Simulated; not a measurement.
# Dielectric response of LiF (001) films, part 3 of 5

Wanted: ε of rocksalt LiF (001) by finite fields on slabs, and the band edges against the vacuum where run.

Plane-wave DFT, PBEsol, built-in PAW (set soft_1); PAW set soft_1 (the session's first sound run).

So far, gap on the k-mesh (eV): step 2 (relaxation, 6 atoms, units 3) 6.94; step 4 (applied field, field 0.05 V/Å) 6.79; step 5 (applied field, field -0.05 V/Å) 6.79; step 7 (field 0.05 V/Å, other threshold, other force threshold) 6.88; step 8 (field -0.05 V/Å, other threshold, other force threshold) 6.88.

## (10) Relaxing the film, 10 atoms, units 5

This step: plane-wave DFT, PBEsol, built-in PAW (set soft_1); PAW set soft_1.

System of this step: LiF (001), 5 units. The cell holds 10 atoms: 5 Li and 5 F. Cell: a = 2.850 Å, b = 2.850 Å, c = 26.060 Å, α = 90.0°, β = 90.0°, γ = 90.0°. It derives from LiF (rocksalt LiF). Vacuum lies along c.

The next thickness, treated alike, so that differences show the interior and the faces cancel.

input.yaml

```yaml
crystal:
  lattice:
    - [2.84964033, 0.0, 0.0]
    - [0.0, 2.84964033, 0.0]
    - [0.0, 0.0, 26.06]
  atoms:
    - { symbol: Li, position: [0.5, 0.5, 0.3453568688] }
    - { symbol: F, position: [0.0, 0.0, 0.3453568688] }
    - { symbol: Li, position: [0.0, 0.0, 0.4226784344] }
    - { symbol: F, position: [0.5, 0.5, 0.4226784344] }
    - { symbol: Li, position: [0.5, 0.5, 0.5] }
    - { symbol: F, position: [0.0, 0.0, 0.5] }
    - { symbol: Li, position: [0.0, 0.0, 0.5773215656] }
    - { symbol: F, position: [0.5, 0.5, 0.5773215656] }
    - { symbol: Li, position: [0.5, 0.5, 0.6546431312] }
    - { symbol: F, position: [0.0, 0.0, 0.6546431312] }
kpoints:
  mp_grid: { grid: [10, 10, 1] }
hamiltonian:
  xc: pbesol
  pseudopotentials: { kind: paw, paw: { folder: soft_1 }, xc_functional: pbe }
scf:
  occupations: { method: fixed }
  convergence: { dr2_threshold: 1.0e-09 }
efield:
  axis: 3
  dipole_correction: true
  ramp_position: 0.97
  ramp_width: 0.06
relax:
  f_tol: 0.003
  max_steps: 100
output:
  write_potential: true
  write_density: true
  volumetric_format: npy
```

Started as:

```
$ dft run input.yaml --threads 4 --pin off --max-ram 8192MiB --backend cpu --events-out ev --progress --plain --runs-dir out
```

Numbers of over 12 decimals in the logs are rounded to 6 here.

Output:

```text
[...]
Crystal: 10 atoms, lattice volume = 211.619 Å³
Basis set: ecut = 420 eV, 4139 PW (Γ), exchange–correlation on 40×40×360 points (8 copies of the dense FFT grid, shifted against one another)
Bands: 35, of which v1, the nominal top of the filled ones, is band 25 counted from 1 (24 counted from 0)
Symmetry: 8 space group operations
k-points: 21 of 100
[...]
- { symbol: F, position: [0, 0.0, 0.346221] }
    - { symbol: Li, position: [0, 0.0, 0.423122] }
    - { symbol: F, position: [0.5, 0.5, 0.423597] }
    - { symbol: Li, position: [0.5, 0.5, 0.500000] }
    - { symbol: F, position: [0, 0.0, 0.500000] }
    - { symbol: Li, position: [0, 0.0, 0.576878] }
    - { symbol: F, position: [0.5, 0.5, 0.576403] }
    - { symbol: Li, position: [0.5, 0.5, 0.651274] }
    - { symbol: F, position: [0, 0.0, 0.653779] }
[key lines of the parts left out:]
SCF converged after 6 iterations
Free energy (F): -5032.434277 eV
Fermi energy:    -4.345235 eV
Dipole field:    D = 0.000000 V/Å  (p = 0.000000 e·Å, saw-weighted, corrected)
Work function:   Φ+ = 7.6824 eV   Φ− = 7.6821 eV
```

Run time: 12 s. Hardware: 4 threads of Arm Neoverse V2, shared host; peak memory 0.53 GiB; 45 s of CPU time.

Relaxation path:

| step | energy less that of the first step (eV) | largest force component (eV/Å) |
| --- | --- | --- |
| 1 | 0.0000 | 0.3373 |
| 2 | -0.0186 | 0.1250 |
| 3 | -0.0228 | 0.0332 |
| 4 | -0.0239 | 0.0081 |
| 5 | -0.0240 | 0.0002 |

The run keeps the 8 symmetry operations that it works with, so distortions that break them were not tested.

The atoms that moved most (Å):

| atom | dx | dy | dz | length |
| --- | --- | --- | --- | --- |
| Li1 | 0.000 | 0.000 | 0.088 | 0.088 |
| Li9 | 0.000 | 0.000 | -0.088 | 0.088 |
| F8 | 0.000 | 0.000 | -0.024 | 0.024 |
| F4 | 0.000 | 0.000 | 0.024 | 0.024 |
| F2 | 0.000 | 0.000 | 0.023 | 0.023 |
| F10 | 0.000 | 0.000 | -0.023 | 0.023 |
| Li7 | 0.000 | 0.000 | -0.012 | 0.012 |
| Li3 | 0.000 | 0.000 | 0.012 | 0.012 |

The relaxation took 5 steps and lowered the energy by 0.024 eV; the largest force on the free atoms ends at 2.2e-4 eV/Å.

The gap is 6.98 eV, with the valence edge 7.68 eV and the conduction edge 0.70 eV under the upper vacuum level.

## (11) Single point on the relaxed film, 10 atoms, units 5

The next thickness, treated alike, so that differences show the interior and the faces cancel.

input.yaml, the sections that differ from step 10:

```yaml
crystal:
  lattice:
    - [2.84964033, 0.0, 0.0]
    - [0.0, 2.84964033, 0.0]
    - [0.0, 0.0, 26.06]
  atoms:
    - { symbol: Li, position: [0.5, 0.5, 0.3487256922] }
    - { symbol: F, position: [0.0, 0.0, 0.3462205632] }
    - { symbol: Li, position: [0.0, 0.0, 0.4231216134] }
    - { symbol: F, position: [0.5, 0.5, 0.4235968664] }
    - { symbol: Li, position: [0.5, 0.5, 0.4999999999] }
    - { symbol: F, position: [0.0, 0.0, 0.4999999997] }
    - { symbol: Li, position: [0.0, 0.0, 0.576878386] }
    - { symbol: F, position: [0.5, 0.5, 0.5764031324] }
    - { symbol: Li, position: [0.5, 0.5, 0.6512743094] }
    - { symbol: F, position: [0.0, 0.0, 0.6537794373] }
output:
  eigenvalues: true
  write_potential: true
  write_density: true
  volumetric_format: npy
  elf: true
# kpoints, hamiltonian, scf, efield: as in step 10
# relax: removed
```

Output:

```text
[...]
Crystal: 10 atoms, lattice volume = 211.619 Å³
Basis set: ecut = 420 eV, 4139 PW (Γ)
Bands: 35, of which v1, the nominal top of the filled ones, is band 25 counted from 1 (24 counted from 0)
Symmetry: 8 space group operations
k-points: 21 of 100
[...]
k-point 1: bands = [... 21 lower, -4.5839, -4.4850, -4.4805, -4.4222, 2.8203, 2.8351, 3.6940, 4.3463, ... 6 higher]
  k-point 2: bands = [... 21 lower, -4.5812, -4.5667, -4.4420, -4.4020, 3.3437, 3.3540, 4.2438, 4.8846, ... 6 higher]
  k-point 20: bands = [... 21 lower, -5.4212, -5.3856, -4.7487, -4.7385, 10.1412, 10.1418, 10.1733, 10.1733, ... 6 higher]
[key lines of the parts left out:]
SCF converged after 11 iterations
Free energy (F): -5032.434431 eV
Fermi energy:    -4.345097 eV
Dipole field:    D = 0.000000 V/Å  (p = 0.000000 e·Å, saw-weighted, corrected)
Work function:   Φ+ = 7.6823 eV   Φ− = 7.6821 eV
```

Elapsed: 4.2 s, on 4 threads; peak memory 0.54 GiB; 16 s of CPU time.

The gap is 6.99 eV, with the valence edge 7.68 eV and the conduction edge 0.70 eV under the upper vacuum level.

## (12) Single point, 10 atoms, units 5, field 0.05 V/Å

Changes to input.yaml since step 11:

```diff
@@ -23,3 +23,3 @@
   occupations: { method: fixed }
-  convergence: { dr2_threshold: 1.0e-09 }
+  convergence: { dr2_threshold: 1.0e-10 }
 efield:
@@ -29,4 +29,4 @@
   ramp_width: 0.06
+  amplitude: 0.05
 output:
-  eigenvalues: true
   write_potential: true
@@ -34,2 +34 @@
   volumetric_format: npy
-  elf: true
```

Output:

```text
[...]
Crystal: 10 atoms, lattice volume = 211.619 Å³
Basis set: ecut = 420 eV, 4139 PW (Γ)
Bands: 35, of which v1, the nominal top of the filled ones, is band 25 counted from 1 (24 counted from 0)
Symmetry: 8 space group operations
k-points: 21 of 100
[...]
k-point 0: bands = [... 21 lower, -4.5429, -4.5429, -4.3814, -4.3814, 2.4581, 2.8334, 3.3981, 4.2443, ... 6 higher]
  k-point 1: bands = [... 21 lower, -4.5693, -4.5301, -4.4547, -4.3692, 2.6368, 3.0117, 3.5825, 4.4267, ... 6 higher]
  k-point 2: bands = [... 21 lower, -4.6127, -4.5221, -4.5003, -4.3372, 3.1601, 3.5312, 4.1304, 4.9659, ... 6 higher]
  k-point 20: bands = [... 21 lower, -5.4037, -5.3859, -4.8390, -4.6482, 10.0015, 10.1254, 10.1254, 10.2375, ... 6 higher]
[key lines of the parts left out:]
SCF converged after 11 iterations
Free energy (F): -5032.434742 eV
Fermi energy:    -4.249668 eV
Dipole field:    D = 0.010609 V/Å  (p = 0.012407 e·Å, saw-weighted, corrected)
```

Elapsed: 4.4 s, on 4 threads; peak memory 0.52 GiB.

The dipole is 0.0124 e·Å, and the gap on the mesh 6.708 eV.

## (13) Single point, 10 atoms, units 5, field -0.05 V/Å

Changes to input.yaml since step 12:

```diff
@@ -29,3 +29,3 @@
   ramp_width: 0.06
-  amplitude: 0.05
+  amplitude: -0.05
 output:
```

Output:

```text
[...]
Crystal: 10 atoms, lattice volume = 211.619 Å³
Basis set: ecut = 420 eV, 4139 PW (Γ)
Bands: 35, of which v1, the nominal top of the filled ones, is band 25 counted from 1 (24 counted from 0)
Symmetry: 8 space group operations
k-points: 21 of 100
[...]
k-point 0: bands = [... 21 lower, -4.5429, -4.5429, -4.3814, -4.3814, 2.4581, 2.8334, 3.3981, 4.2443, ... 6 higher]
  k-point 1: bands = [... 21 lower, -4.5693, -4.5301, -4.4547, -4.3692, 2.6368, 3.0117, 3.5825, 4.4267, ... 6 higher]
  k-point 2: bands = [... 21 lower, -4.6127, -4.5221, -4.5003, -4.3372, 3.1601, 3.5312, 4.1304, 4.9659, ... 6 higher]
  k-point 20: bands = [... 21 lower, -5.4037, -5.3859, -4.8390, -4.6482, 10.0015, 10.1254, 10.1254, 10.2375, ... 6 higher]
[key lines of the parts left out:]
SCF converged after 11 iterations
Free energy (F): -5032.434742 eV
Fermi energy:    -4.249668 eV
Dipole field:    D = -0.010609 V/Å  (p = -0.012407 e·Å, saw-weighted, corrected)
```

Run time: 4.2 s. Hardware: 4 threads; peak memory 0.52 GiB.

The dipole is -0.0124 e·Å, and the gap on the mesh 6.708 eV.

## (14) Response with the atoms held, 10 atoms, units 5

This step: plane-wave DFT, PBEsol, built-in PAW (set soft_1); response to a field along the normal, atoms held; PAW set soft_1.

Local field over the applied field, running mean. From the potentials at -0.05 and 0.05 V/Å; running mean over 2.015 Å, taken twice. The local field over applied field by z:

| z (Å) | local field over applied field |
| --- | --- |
| 5 | 0.999 |
| 6 | 0.986 |
| 7 | 0.901 |
| 8 | 0.693 |
| 9 | 0.508 |
| 10 | 0.466 |
| 11 | 0.478 |
| 12 | 0.481 |
| 13 | 0.480 |
| 14 | 0.481 |
| 15 | 0.478 |
| 16 | 0.467 |
| 17 | 0.502 |
| 18 | 0.679 |
| 19 | 0.891 |
| 20 | 0.984 |
| 21 | 0.999 |
| 22 | 1.000 |

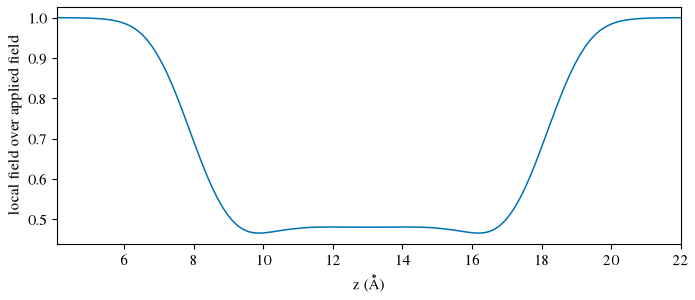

Local field over applied field against z.

The induced dipole is that of a conductor 5.53 Å thick.

## (15) Field on, atoms free, 10 atoms, units 5, field 0.05 V/Å

This step: plane-wave DFT, PBEsol, built-in PAW (set soft_1); PAW set soft_1.

The same pair of relaxations in the field for this thickness.

Changes to input.yaml since step 13:

```diff
@@ -29,3 +29,6 @@
   ramp_width: 0.06
-  amplitude: -0.05
+  amplitude: 0.05
+relax:
+  f_tol: 0.0006
+  max_steps: 70
 output:
```

Output:

```text
[...]
Crystal: 10 atoms, lattice volume = 211.619 Å³
Basis set: ecut = 420 eV, 4139 PW (Γ), exchange–correlation on 40×40×360 points (8 copies of the dense FFT grid, shifted against one another)
Bands: 35, of which v1, the nominal top of the filled ones, is band 25 counted from 1 (24 counted from 0)
Symmetry: 8 space group operations
k-points: 21 of 100
[...]
- { symbol: Li, position: [0.5, 0.5, 0.348796] }
    - { symbol: F, position: [0, 0.0, 0.346130] }
    - { symbol: Li, position: [0, 0.0, 0.423183] }
    - { symbol: F, position: [0.5, 0.5, 0.423542] }
    - { symbol: Li, position: [0.5, 0.5, 0.500069] }
    - { symbol: F, position: [0, 0.0, 0.499940] }
    - { symbol: Li, position: [0, 0.0, 0.576941] }
    - { symbol: F, position: [0.5, 0.5, 0.576353] }
    - { symbol: Li, position: [0.5, 0.5, 0.651354] }
    - { symbol: F, position: [0, 0.0, 0.653693] }
[key lines of the parts left out:]
SCF converged after 5 iterations
Free energy (F): -5032.434808 eV
Fermi energy:    -4.327355 eV
Dipole field:    D = 0.018158 V/Å  (p = 0.021236 e·Å, saw-weighted, corrected)
```

The job ended after 9.3 s (4 threads; peak memory 0.51 GiB).

No atom moved by 0.005 Å in the relaxation.

The relaxation took 4 steps and lowered the energy by 2.2e-4 eV; the largest force on the free atoms ends at 4.0e-4 eV/Å.

The dipole is 0.0212 e·Å, and the gap on the mesh 6.880 eV.

## (16) Field on, atoms free, 10 atoms, units 5, field -0.05 V/Å

The opposite sign, again from the field-free geometry; the difference of the two cancels what relaxes without a field.

Changes to input.yaml since step 15:

```diff
@@ -29,3 +29,3 @@
   ramp_width: 0.06
-  amplitude: 0.05
+  amplitude: -0.05
 relax:
```

Output:

```text
[...]
Crystal: 10 atoms, lattice volume = 211.619 Å³
Basis set: ecut = 420 eV, 4139 PW (Γ), exchange–correlation on 40×40×360 points (8 copies of the dense FFT grid, shifted against one another)
Bands: 35, of which v1, the nominal top of the filled ones, is band 25 counted from 1 (24 counted from 0)
Symmetry: 8 space group operations
k-points: 21 of 100
[...]
- { symbol: Li, position: [0.5, 0.5, 0.348646] }
    - { symbol: F, position: [0, 0.0, 0.346307] }
    - { symbol: Li, position: [0, 0.0, 0.423059] }
    - { symbol: F, position: [0.5, 0.5, 0.423647] }
    - { symbol: Li, position: [0.5, 0.5, 0.499931] }
    - { symbol: F, position: [0, 0.0, 0.500060] }
    - { symbol: Li, position: [0, 0.0, 0.576817] }
    - { symbol: F, position: [0.5, 0.5, 0.576458] }
    - { symbol: Li, position: [0.5, 0.5, 0.651204] }
    - { symbol: F, position: [0, 0.0, 0.653870] }
[key lines of the parts left out:]
SCF converged after 5 iterations
Free energy (F): -5032.434808 eV
Fermi energy:    -4.327355 eV
Dipole field:    D = -0.018158 V/Å  (p = -0.021236 e·Å, saw-weighted, corrected)
```

Run time: 9.4 s. Hardware: 4 threads; peak memory 0.51 GiB; 36 s of CPU time.

No atom moved by 0.005 Å in the relaxation.

The relaxation took 4 steps and lowered the energy by 2.2e-4 eV; the largest force on the free atoms ends at 4.0e-4 eV/Å.

The dipole is -0.0212 e·Å, and the gap on the mesh 6.880 eV.

## (17) Response with the atoms relaxed, 10 atoms, units 5

This step: plane-wave DFT, PBEsol, built-in PAW (set soft_1); response to a field along the normal, atoms relaxed; PAW set soft_1.

Local field over the applied field, running mean. From the potentials at -0.05 and 0.05 V/Å; running mean over 2.015 Å, taken twice. The local field over applied field by z:

| z (Å) | local field over applied field |
| --- | --- |
| 6 | 0.983 |
| 8 | 0.480 |
| 10 | 0.0606 |
| 12 | 0.123 |
| 14 | 0.122 |
| 16 | 0.0635 |
| 18 | 0.454 |
| 20 | 0.981 |
| 22 | 1.000 |

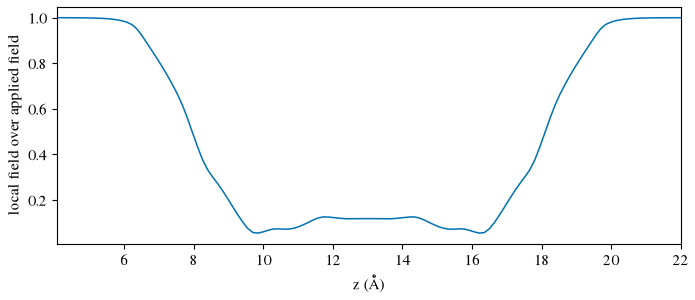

Local field over applied field against z.

The induced dipole is that of a conductor 9.46 Å thick.

## (18) Relaxing the film, 16 atoms, units 8

This step: plane-wave DFT, PBEsol, built-in PAW (set soft_1); PAW set soft_1.

System of this step: LiF (001), 8 units. The cell holds 16 atoms: 8 Li and 8 F. Its edges and angles: a = 2.850 Å, b = 2.850 Å, c = 32.105 Å, α = 90.0°, β = 90.0°, γ = 90.0°. It derives from LiF (rocksalt LiF). Vacuum lies along c.

The next thickness, treated alike, so that differences show the interior and the faces cancel.

input.yaml

```yaml
crystal:
  lattice:
    - [2.84964033, 0.0, 0.0]
    - [0.0, 2.84964033, 0.0]
    - [0.0, 0.0, 32.105]
  atoms:
    - { symbol: Li, position: [0.5, 0.5, 0.2803301666] }
    - { symbol: F, position: [0.0, 0.0, 0.2803301666] }
    - { symbol: Li, position: [0.0, 0.0, 0.3430929762] }
    - { symbol: F, position: [0.5, 0.5, 0.3430929762] }
    - { symbol: Li, position: [0.5, 0.5, 0.4058557857] }
    - { symbol: F, position: [0.0, 0.0, 0.4058557857] }
    - { symbol: Li, position: [0.0, 0.0, 0.4686185952] }
    - { symbol: F, position: [0.5, 0.5, 0.4686185952] }
    - { symbol: Li, position: [0.5, 0.5, 0.5313814048] }
    - { symbol: F, position: [0.0, 0.0, 0.5313814048] }
    - { symbol: Li, position: [0.0, 0.0, 0.5941442143] }
    - { symbol: F, position: [0.5, 0.5, 0.5941442143] }
    - { symbol: Li, position: [0.5, 0.5, 0.6569070238] }
    - { symbol: F, position: [0.0, 0.0, 0.6569070238] }
    - { symbol: Li, position: [0.0, 0.0, 0.7196698334] }
    - { symbol: F, position: [0.5, 0.5, 0.7196698334] }
kpoints:
  mp_grid: { grid: [10, 10, 1] }
hamiltonian:
  xc: pbesol
  pseudopotentials: { kind: paw, paw: { folder: soft_1 }, xc_functional: pbe }
scf:
  occupations: { method: fixed }
  convergence: { dr2_threshold: 1.0e-09 }
efield:
  axis: 3
  dipole_correction: true
  ramp_position: 0.97
  ramp_width: 0.06
relax:
  f_tol: 0.003
  max_steps: 100
output:
  write_potential: true
  write_density: true
  volumetric_format: npy
```

Output:

```text
[...]
Crystal: 16 atoms, lattice volume = 260.707 Å³
Basis set: ecut = 420 eV, 5135 PW (Γ), exchange–correlation on 40×40×432 points (8 copies of the dense FFT grid, shifted against one another)
Bands: 56, of which v1, the nominal top of the filled ones, is band 40 counted from 1 (39 counted from 0)
Symmetry: 8 space group operations
k-points: 21 of 100
[...]
- { symbol: F, position: [0.5, 0.5, 0.468935] }
    - { symbol: Li, position: [0.5, 0.5, 0.531079] }
    - { symbol: F, position: [0, 0.0, 0.531065] }
    - { symbol: Li, position: [0, 0.0, 0.593160] }
    - { symbol: F, position: [0.5, 0.5, 0.593228] }
    - { symbol: Li, position: [0.5, 0.5, 0.655622] }
    - { symbol: F, position: [0, 0.0, 0.655217] }
    - { symbol: Li, position: [0, 0.0, 0.715987] }
    - { symbol: F, position: [0.5, 0.5, 0.718027] }
[key lines of the parts left out:]
SCF converged after 7 iterations
Free energy (F): -8052.116790 eV
Fermi energy:    -3.346629 eV
Dipole field:    D = -0.000000 V/Å  (p = -0.000000 e·Å, saw-weighted, corrected)
Work function:   Φ+ = 7.6833 eV   Φ− = 7.6834 eV
```

It took 27 s on 4 threads; peak memory 0.71 GiB; 1.7 min of CPU time.

Relaxation path:

| step | energy less that of the first step (eV) | largest force component (eV/Å) |
| --- | --- | --- |
| 1 | 0.0000 | 0.3373 |
| 2 | -0.0191 | 0.1219 |
| 3 | -0.0244 | 0.0348 |
| 4 | -0.0258 | 0.0032 |
| 5 | -0.0259 | 0.0015 |

The run keeps the 8 symmetry operations that it works with, so distortions that break them were not tested.

The atoms that moved most (Å):

| atom | dx | dy | dz | length |
| --- | --- | --- | --- | --- |
| Li15 | 0.000 | 0.000 | -0.118 | 0.118 |
| Li1 | 0.000 | 0.000 | 0.118 | 0.118 |
| F4 | 0.000 | 0.000 | 0.054 | 0.054 |
| F14 | 0.000 | 0.000 | -0.054 | 0.054 |
| F2 | 0.000 | 0.000 | 0.053 | 0.053 |
| F16 | 0.000 | 0.000 | -0.053 | 0.053 |
| Li13 | 0.000 | 0.000 | -0.041 | 0.041 |
| Li3 | 0.000 | 0.000 | 0.041 | 0.041 |

Running mean over 2.015 Å of the planar mean; the ramp of the sawtooth is left out. Electron's electrostatic potential energy less the highest filled level against z:

| z (Å) | electron's electrostatic potential energy less the highest filled level (eV) |
| --- | --- |
| 4 | 7.68 |
| 6 | 7.68 |
| 8 | 4.65 |
| 10 | 0.300 |
| 12 | 0.382 |
| 14 | 0.374 |
| 16 | 0.376 |
| 18 | 0.372 |
| 20 | 0.384 |
| 22 | 0.283 |
| 24 | 3.93 |
| 26 | 7.68 |
| 28 | 7.68 |

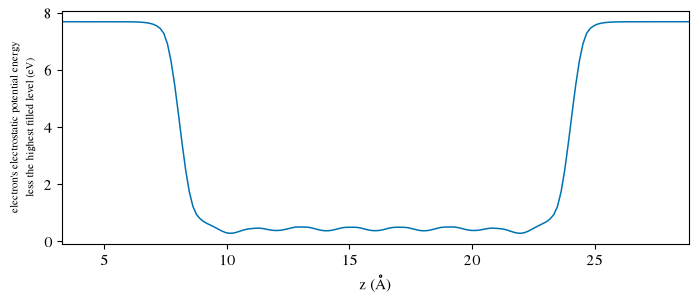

Electron's electrostatic potential energy less the highest filled level, plotted against z.

The relaxation took 5 steps and lowered the energy by 0.026 eV; the largest force on the free atoms ends at 0.0015 eV/Å.

The gap is 6.99 eV, with the valence edge 7.68 eV and the conduction edge 0.70 eV under the upper vacuum level.

## (19) Side by side

Times are for 4 threads of Arm Neoverse V2, shared host. The runs compared:

| no. | units | gap by band count (eV) | ionisation energy, upper face (eV) | electron affinity, upper face (eV) | time | memory (GiB) |
| --- | --- | --- | --- | --- | --- | --- |
| 1 | 3 | 6.942 | 7.663 | 0.7203 | 7.2 s | 0.41 |
| 2 | 5 | 6.985 | 7.682 | 0.6976 | 12 s | 0.53 |
| 3 | 8 | 6.988 | 7.683 | 0.6957 | 27 s | 0.71 |

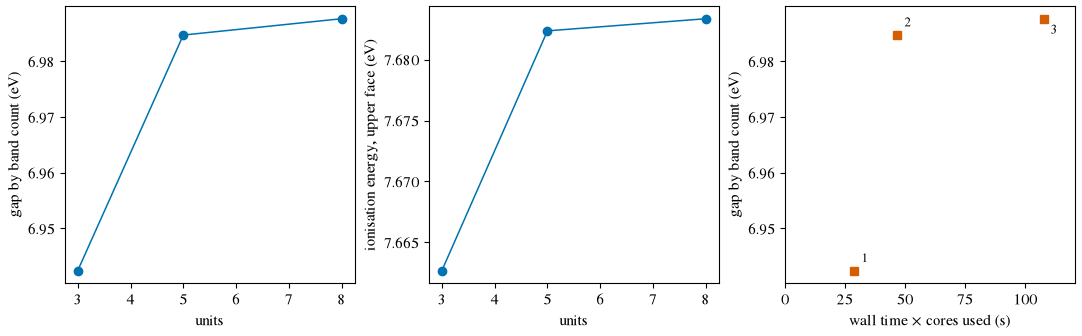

The series as plots; the last panel sets the first result against cost, with the runs numbered as in the table.

The valence density, planar mean (3) oscillates, so the rows of the table below give means over windows of 2 Å about each position, cut where the curve ends. Its maxima inside the range that stand out by 2 % of the span (Å: e/Å³): 9.0: 1.50, 11.0: 1.55, 13.1: 1.50. Its minima: 10.0: 0.111, 12.0: 0.111.

The runs together. Valence density, planar mean against z; means over each step:

| z (Å) | 3 (e/Å³) | 5 (e/Å³) | 8 (e/Å³) |
| --- | --- | --- | --- |
| 4 | 0 | 0 | 0 |
| 6 | 2.3e-4 | 2.2e-4 | 2.0e-4 |
| 8 | 0.291 | 0.278 | 0.256 |
| 10 | 0.621 | 0.619 | 0.620 |
| 12 | 0.620 | 0.620 | 0.619 |
| 14 | 0.314 | 0.619 | 0.619 |
| 16 | 2.6e-4 | 0.622 | 0.621 |
| 18 | 0 | 0.320 | 0.619 |
| 20 | 0 | 2.7e-4 | 0.619 |

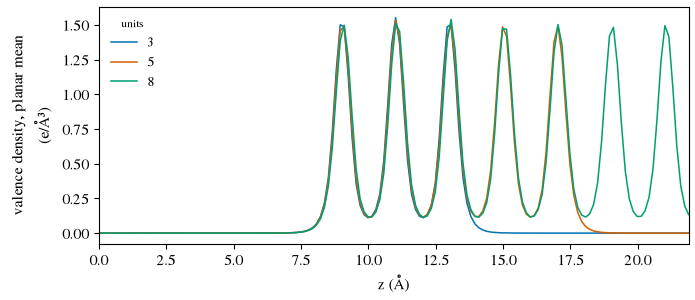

Valence density, planar mean against z.

(Part 3 of 5 ends here.)

[Logs are printed without paths, hosts, clocks, repeated set-up lines and the standing remarks that a program may print on its own settings, such as how far it seeks lower states.]

[Hosts, paths, dates, database ids (printed as entryN), source tags and the programs' standing remarks are cut or masked in the printed files.]

[Maps of the electrostatic potential energy from the program leave out the sawtooth potential of an applied field or a dipole correction, so their vacuum need not be flat; planar profiles and work functions include it.]
